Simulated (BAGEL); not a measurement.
**HF/3-21G (density fitting with qzvpp-jkfit) run of C2H6BN (SMILES [H]B([H])([H])<-N#CC)**

Aim: the energy change on altering one bond length of C2H6BN at HF/3-21G (density fitting with qzvpp-jkfit), from 2 runs. 

Program for the calculation: BAGEL 1.2.2.

2 further runs of the same task are left out: 2 set aside as unsound or not needed. Runs told in other sessions of the task aren't counted.

## 1. The structure to begin with

C2H6BN has 10 atoms, charge 0, and is taken as a singlet. SMILES: `[H]B([H])([H])<-N#CC`. Geometry: relaxed at GFN2-xTB.

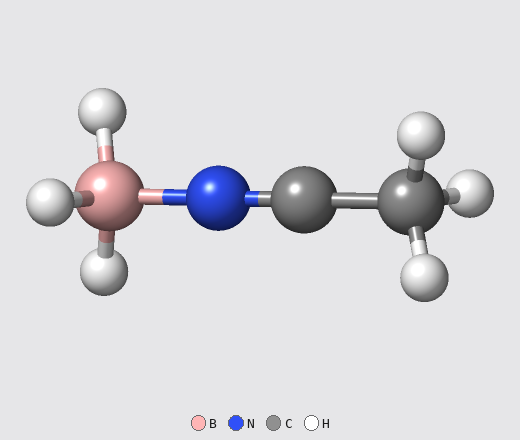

Viewed from a chosen angle; boron pink, nitrogen blue, carbon grey, hydrogen white.

## 2. The energy at HF/3-21G (density fitting with qzvpp-jkfit)

Input file hf.json:

```json
{ "bagel" : [

{
  "title" : "molecule",
  "basis" : "3-21g",
  "df_basis" : "qzvpp-jkfit",
  "angstrom" : "true",
  "geometry" : [
    { "atom" : "B", "xyz" : [       0.000530,       0.005460,      -2.041160 ] },
    { "atom" : "N", "xyz" : [      -0.001640,       0.001890,      -0.576530 ] },
    { "atom" : "C", "xyz" : [      -0.000460,      -0.002010,       0.573550 ] },
    { "atom" : "C", "xyz" : [      -0.000390,      -0.005320,       2.006910 ] },
    { "atom" : "H", "xyz" : [      -1.025580,      -0.038640,       2.376640 ] },
    { "atom" : "H", "xyz" : [       0.484200,       0.897890,       2.378760 ] },
    { "atom" : "H", "xyz" : [       0.540280,      -0.877830,       2.374590 ] },
    { "atom" : "H", "xyz" : [       1.149340,       0.007890,      -2.362200 ] },
    { "atom" : "H", "xyz" : [      -0.574550,       0.999730,      -2.363090 ] },
    { "atom" : "H", "xyz" : [      -0.571740,      -0.989050,      -2.367470 ] }
  ]
},

{
  "title" : "hf"
},

{
  "title" : "print",
  "file" : "orbitals.molden",
  "orbitals" : "true"
}

]}
```

Launch:

```console
BAGEL_NUM_THREADS=1 BAGEL hf.json > hf.out
```

The log of the run:

```text
* using 1 threads per process

  ===============================================================
  ===============================================================

  *** Geometry ***

  { "atom" : "B", "xyz" : [      0.001002,      0.010318,     -3.857233 ] },
  { "atom" : "N", "xyz" : [     -0.003099,      0.003572,     -1.089484 ] },
  { "atom" : "C", "xyz" : [     -0.000869,     -0.003798,      1.083852 ] },
  { "atom" : "C", "xyz" : [     -0.000737,     -0.010053,      3.792510 ] },
  { "atom" : "H", "xyz" : [     -1.938065,     -0.073019,      4.491199 ] },
  { "atom" : "H", "xyz" : [      0.915005,      1.696766,      4.495205 ] },
  { "atom" : "H", "xyz" : [      1.020981,     -1.658858,      4.487325 ] },
  { "atom" : "H", "xyz" : [      2.171938,      0.014910,     -4.463911 ] },
  { "atom" : "H", "xyz" : [     -1.085742,      1.889216,     -4.465593 ] },
  { "atom" : "H", "xyz" : [     -1.080432,     -1.869034,     -4.473870 ] },

  Number of auxiliary basis functions:      410

  Since a DF basis is specified, we compute 2- and 3-index integrals:
    o Being stored without compression. Storage requirement is 0.008 GB

  Number of basis functions:       48
  Number of electrons      :       30

    * METHOD: MOLECULE                             0.26

  *** RHF ***

  === Nuclear Repulsion ===
   102.1505698297

      * DIIS with orbital gradients will be used.

  === RHF iteration (3-21g) ===
      0       -157.31497120          0.02463776           0.04
      1       -157.37572669          0.02178774           0.04
      2       -157.44126862          0.00252068           0.04
      3       -157.44321085          0.00048006           0.04
      4       -157.44328138          0.00013886           0.04
      5       -157.44328773          0.00003167           0.05
      6       -157.44328797          0.00000620           0.04
      7       -157.44328798          0.00000137           0.04
      8       -157.44328798          0.00000020           0.04
      9       -157.44328798          0.00000010           0.05
     10       -157.44328798          0.00000002           0.06
     11       -157.44328798          0.00000000           0.05
    * SCF iteration converged.

    * Permanent dipole moment:
           (    0.000988,     0.008483,    -3.204557) a.u.

    * METHOD: HF                                   0.73

    * METHOD: PRINT                                0.02

  ===============================================================
```

It took 1.4 s on 1 thread of AMD EPYC, shared host; peak memory 0.081 GiB.

## 3. The distorted shape

Input file job.json:

```json
{ "bagel": [

{
  "title": "molecule",
  "basis": "3-21g",
  "df_basis": "qzvpp-jkfit",
  "angstrom": "true",
  "geometry": [
    { "atom": "B", "xyz": [    0.000446,    0.009432,   -3.761192 ] },
    { "atom": "N", "xyz": [   -0.001724,    0.005862,   -2.296562 ] },
    { "atom": "C", "xyz": [   -0.000544,    0.001962,   -1.146482 ] },
    { "atom": "C", "xyz": [   -0.000390,   -0.005320,    2.006910 ] },
    { "atom": "H", "xyz": [   -1.025580,   -0.038640,    2.376640 ] },
    { "atom": "H", "xyz": [    0.484200,    0.897890,    2.378760 ] },
    { "atom": "H", "xyz": [    0.540280,   -0.877830,    2.374590 ] },
    { "atom": "H", "xyz": [    1.149256,    0.011862,   -4.082232 ] },
    { "atom": "H", "xyz": [   -0.574634,    1.003702,   -4.083122 ] },
    { "atom": "H", "xyz": [   -0.571824,   -0.985078,   -4.087502 ] }
  ]
},
{
  "title": "hf"
},
{
  "title": "print",
  "file": "orbitals.molden",
  "orbitals": "true"
}

]}
```

Launch:

```console
BAGEL_NUM_THREADS=1 BAGEL job.json > job.out
```

The log of the run:

```text
* using 1 threads per process

  ===============================================================
  ===============================================================

  *** Geometry ***

  { "atom" : "B", "xyz" : [      0.000843,      0.017824,     -7.107623 ] },
  { "atom" : "N", "xyz" : [     -0.003258,      0.011078,     -4.339873 ] },
  { "atom" : "C", "xyz" : [     -0.001028,      0.003708,     -2.166537 ] },
  { "atom" : "C", "xyz" : [     -0.000737,     -0.010053,      3.792510 ] },
  { "atom" : "H", "xyz" : [     -1.938065,     -0.073019,      4.491199 ] },
  { "atom" : "H", "xyz" : [      0.915005,      1.696766,      4.495205 ] },
  { "atom" : "H", "xyz" : [      1.020981,     -1.658858,      4.487325 ] },
  { "atom" : "H", "xyz" : [      2.171779,      0.022416,     -7.714300 ] },
  { "atom" : "H", "xyz" : [     -1.085901,      1.896722,     -7.715982 ] },
  { "atom" : "H", "xyz" : [     -1.080591,     -1.861528,     -7.724259 ] },

  Number of auxiliary basis functions:      410

  Since a DF basis is specified, we compute 2- and 3-index integrals:
    o Being stored without compression. Storage requirement is 0.008 GB

  Number of basis functions:       48
  Number of electrons      :       30

    * METHOD: MOLECULE                             0.24

  *** RHF ***

  === Nuclear Repulsion ===
    85.7802667463

      * DIIS with orbital gradients will be used.

  === RHF iteration (3-21g) ===
      0       -157.05203174          0.02538145           0.04
      1       -157.13309175          0.02082338           0.04
      2       -157.19473996          0.00352537           0.04
      3       -157.19770739          0.00123465           0.04
      4       -157.19817138          0.00032416           0.04
      5       -157.19821865          0.00007202           0.04
      6       -157.19822192          0.00003038           0.04
      7       -157.19822249          0.00000961           0.04
      8       -157.19822256          0.00000162           0.05
      9       -157.19822256          0.00000069           0.05
     10       -157.19822256          0.00000027           0.04
     11       -157.19822256          0.00000009           0.04
     12       -157.19822256          0.00000005           0.04
     13       -157.19822256          0.00000002           0.05
     14       -157.19822256          0.00000001           0.04
    * SCF iteration converged.

    * Permanent dipole moment:
           (    0.000964,     0.017605,    -7.076161) a.u.

    * METHOD: HF                                   0.83

    * METHOD: PRINT                                0.02

  ===============================================================
```

Run time: 1.5 s. Hardware: 1 thread of AMD EPYC, shared host; peak memory 0.081 GiB.

## 4. What came out

Level: HF/3-21G (density fitting with qzvpp-jkfit).

| quantity | value |
| --- | --- |
| first shape: total energy | -157.44329 Eh |
| first shape: dipole moment | 8.15 D |
| first shape: HOMO energy | -10.52 eV |
| first shape: LUMO energy | 3.87 eV |
| first shape: HOMO–LUMO gap | 14.39 eV |
| distorted shape: total energy | -157.19822 Eh |
| distorted shape: dipole moment | 17.99 D |
| distorted shape: HOMO energy | -8.95 eV |
| distorted shape: LUMO energy | -3.54 eV |
| distorted shape: HOMO–LUMO gap | 5.42 eV |
| energy change with the C3–C4 bond stretched from 1.433 to 3.153 Å | 6.669 eV |

In words: With the C3–C4 bond stretched from 1.433 to 3.153 Å the energy rises by 6.67 eV (643 kJ/mol). The first shape isn't relaxed at this level, so the change isn't measured from a minimum. A restricted reference can't describe the breaking bond well at this length.
